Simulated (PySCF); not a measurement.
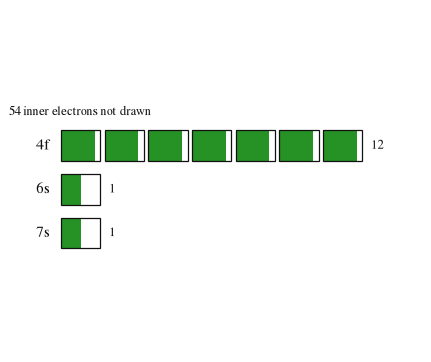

Figure 1. The outer shells of the nominal configuration: a box for each of the 2l + 1 orbitals, shaded by the share of the shell that is filled, with the electron count at the right.

**Run report: Er, atomic calculation**

- system: Er, configuration 1s2 2s2 2p6 3s2 3p6 3d10 4s2 4p6 4d10 4f12 5s2 5p6 6s1 7s1, multiplicity 5.
- method: unrestricted HF, cc-pVDZ-X2C, spin-free X2C-1e, Gaussian nucleus (PySCF)

**The input**
```python
from pyscf import gto, scf, dft, mp, cc
import basis_set_exchange as bse
mol = gto.M(atom="Er 0 0 0", charge=0, spin=4, symmetry="D2h",
            basis=gto.basis.parse(bse.get_basis("cc-pVDZ-X2C", elements=["Er"], fmt="nwchem")),
            nucmod="G")
mf = scf.UHF(mol).sfx2c1e()
mf.irrep_nelec = {'Ag': (11, 9), 'B1g': (2, 2), 'B2g': (2, 2), 'B3g': (2, 2), 'Au': (1, 1), 'B1u': (6, 6), 'B2u': (6, 6), 'B3u': (6, 4)}
mf.kernel()
```

The script is an equivalent of what the driver set up; the driver started from orbitals of its own, so the log can be shorter than this script's would be, and it computed the properties (radii, ⟨L²⟩, response) afterwards. It held the occupations shell by shell, which the script's counts by irreducible representation don't always enforce.

**The program's output (extracts)**
```
damping factor = 0
level_shift factor = 0
DIIS = <class 'pyscf.scf.diis.CDIIS'>
diis_start_cycle = 1
diis_space = 10
diis_damp = 0
SCF conv_tol = 1e-09
SCF conv_tol_grad = None
number electrons alpha = 36  beta = 32
cycle= 1 E= -13080.9840037229  delta_E= -0.00627  |g|= 0.0232  |ddm|= 0.0537
cycle= 2 E= -13080.9840792929  delta_E= -7.56e-05  |g|= 0.00407  |ddm|= 0.0199
cycle= 3 E= -13080.9840865306  delta_E= -7.24e-06  |g|= 0.00313  |ddm|= 0.0115
cycle= 4 E= -13080.9840880711  delta_E= -1.54e-06  |g|= 0.00102  |ddm|= 0.00341
cycle= 5 E= -13080.9840889329  delta_E= -8.62e-07  |g|= 0.000184  |ddm|= 0.00661
cycle= 6 E= -13080.9840893916  delta_E= -4.59e-07  |g|= 0.00019  |ddm|= 0.00656
cycle= 7 E= -13080.9840893716  delta_E= 2e-08  |g|= 0.000187  |ddm|= 0.000261
cycle= 8 E= -13080.9840887562  delta_E= 6.15e-07  |g|= 5.02e-05  |ddm|= 0.014
cycle= 9 E= -13080.984088758  delta_E= -1.86e-09  |g|= 4.23e-05  |ddm|= 0.0027
cycle= 10 E= -13080.984088743  delta_E= 1.5e-08  |g|= 3.26e-05  |ddm|= 0.00116
cycle= 11 E= -13080.9840887301  delta_E= 1.3e-08  |g|= 8.62e-06  |ddm|= 0.00249
cycle= 12 E= -13080.98408873  delta_E= 4e-11  |g|= 2.57e-06  |ddm|= 0.000335
converged SCF energy = -13080.98408873  <S^2> = 6.0020797  2S+1 = 5.0008318
```

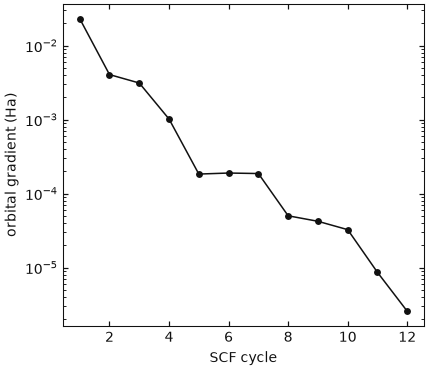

Figure 2. Convergence: orbital gradient against the SCF cycle. The residual falls almost steadily, with no more than small rises or pauses. It goes from 0.023 to 2.6×10⁻⁶ in 12 steps.

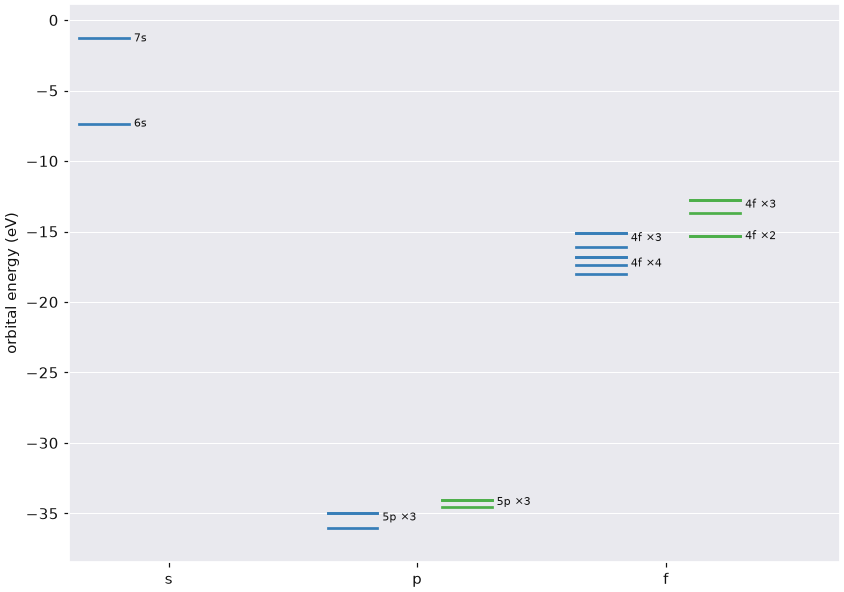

Figure 3. Orbital energies of the mean field, from the top down to −36.0 eV, by angular momentum, α spin at the left of each column and β at the right; ×n counts the orbitals under one label. The highest filled orbital is 7s α at −1.30 eV, the lowest empty one s β at −0.984 eV.

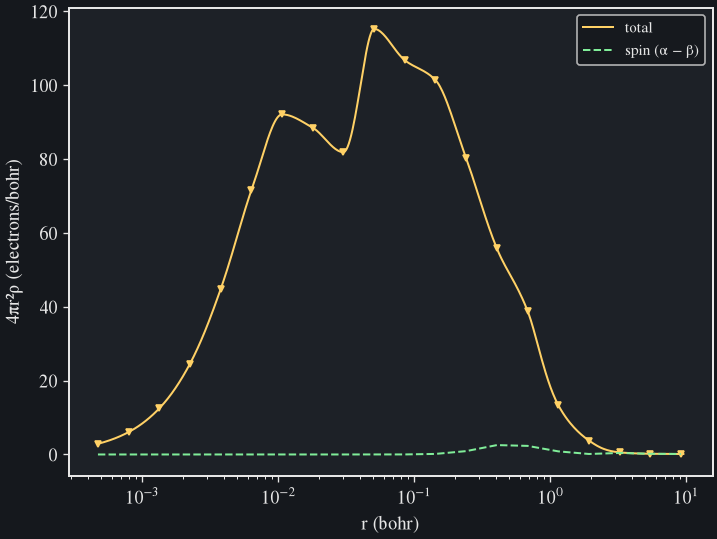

Figure 4. Spherically averaged radial density 4πr²ρ of the mean field and its spin part; markers are the stored points, which are sparse, and the line is a monotone interpolation between them. The largest stored value is 115 electrons/bohr at r = 0.051 bohr. Root-mean-square radii of the shells: 4d 0.632, 4f 0.910, 5s 1.36, 5p 1.62, 6s 4.09, 7s 7.65 bohr.

**Key numbers**

```tsv
quantity	value
outcome	converged
total energy	−13080.9841 hartree
⟨S²⟩	6.002
⟨L²⟩	24.02
SCF iterations	12
hardware	1 CPU thread, shared host
CPU time	1.6 s (integrals apart)
```

**Notes**

Radii and densities are those of the two-component orbitals, without the picture-change correction, so the innermost s shells come out slightly too small (about 1 % for 1s near Z = 40, more for heavier atoms). This is not the ground configuration of the species. ⟨L²⟩ departs from that of the intended term, so the determinant mixes terms.
